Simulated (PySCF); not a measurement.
# Atomic calculation for Cd⁺

System: Cd⁺, configuration 1s2 2s2 2p6 3s2 3p6 3d10 4s2 4p6 4d9 5s1 6s1, multiplicity 4.
Method: unrestricted revPBE, aug-cc-pVDZ-PP with ECP28, scalar-relativistic core potential (PySCF).

**The input**
```python
from pyscf import gto, scf, dft, mp, cc
mol = gto.M(atom="Cd 0 0 0", charge=1, spin=3, symmetry="D2h",
            basis="aug-cc-pVDZ-PP",
            ecp="aug-cc-pVDZ-PP")
mf = dft.UKS(mol, xc="PBE_R,PBE")
mf.irrep_nelec = {'Ag': (5, 2), 'B1g': (1, 1), 'B2g': (1, 1), 'B3g': (1, 1), 'B1u': (1, 1), 'B2u': (1, 1), 'B3u': (1, 1)}
mf.kernel()
```

The script is an equivalent of what the driver set up; the driver started from orbitals of its own, so the log can be shorter than this script's would be, and it computed the properties (radii, ⟨L²⟩, response) afterwards. It held the occupations shell by shell, which the script's counts by irreducible representation don't always enforce.

**Output (extracts)**
```
damping factor = 0
level_shift factor = 0
DIIS = <class 'pyscf.scf.diis.CDIIS'>
diis_start_cycle = 1
diis_space = 10
diis_damp = 0
SCF conv_tol = 1e-09
SCF conv_tol_grad = None
number electrons alpha = 11  beta = 8
XC functionals = PBE_R,PBE
    Y. Zhang and W. Yang.,  Phys. Rev. Lett. 80, 890 (1998)
    J. P. Perdew, K. Burke, and M. Ernzerhof.,  Phys. Rev. Lett. 77, 3865 (1996)
    J. P. Perdew, K. Burke, and M. Ernzerhof.,  Phys. Rev. Lett. 78, 1396 (1997)
cycle= 1 E= -166.707160747542  delta_E= -0.00866  |g|= 0.0408  |ddm|= 0.377
cycle= 2 E= -166.70719094339  delta_E= -3.02e-05  |g|= 0.0395  |ddm|= 0.112
cycle= 3 E= -166.707537845893  delta_E= -0.000347  |g|= 0.00103  |ddm|= 0.0578
cycle= 4 E= -166.707539191006  delta_E= -1.35e-06  |g|= 0.000185  |ddm|= 0.00838
cycle= 5 E= -166.707540162744  delta_E= -9.72e-07  |g|= 0.000134  |ddm|= 0.00918
cycle= 6 E= -166.707541187668  delta_E= -1.02e-06  |g|= 1.47e-05  |ddm|= 0.0218
cycle= 7 E= -166.707541189877  delta_E= -2.21e-09  |g|= 1.82e-06  |ddm|= 0.001
cycle= 8 E= -166.707541189879  delta_E= -2.16e-12  |g|= 1.57e-07  |ddm|= 2.71e-05
converged SCF energy = -166.707541189879  <S^2> = 3.7503543  2S+1 = 4.0001771
```

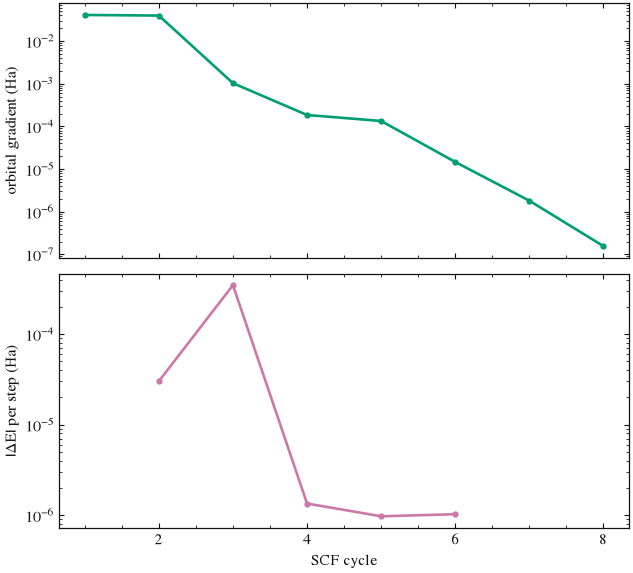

Convergence: orbital gradient and change of the energy from step to step (the smallest changes aren't drawn) against the SCF cycle. The residual falls almost steadily, with no more than small rises or pauses. It goes from 0.041 to 1.6×10⁻⁷ in 8 steps.

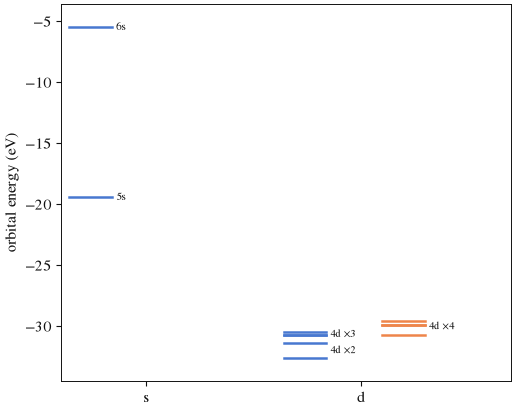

Orbital energies of the mean field, from the top down to −32.6 eV, by angular momentum, α spin at the left of each column and β at the right; ×n counts the orbitals under one label. Empty levels that the record names by l alone aren't drawn. The highest filled orbital is 6s α at −5.52 eV, the lowest empty one d β at −29.9 eV.

**Key numbers**

| quantity | value |
| --- | --- |
| outcome | converged |
| total energy (valence electrons, under a core potential) | −166.707541 hartree |
| ⟨S²⟩ | 3.750 |
| ⟨L²⟩ | 6.01 |
| SCF iterations | 8 |
| hardware | 1 CPU thread, shared host |
| CPU time | 0.91 s (integrals apart) |

**Remarks**

The driver held the occupations shell by shell, and empty p levels lie below the filled 6s. This is not the ground configuration of the species.
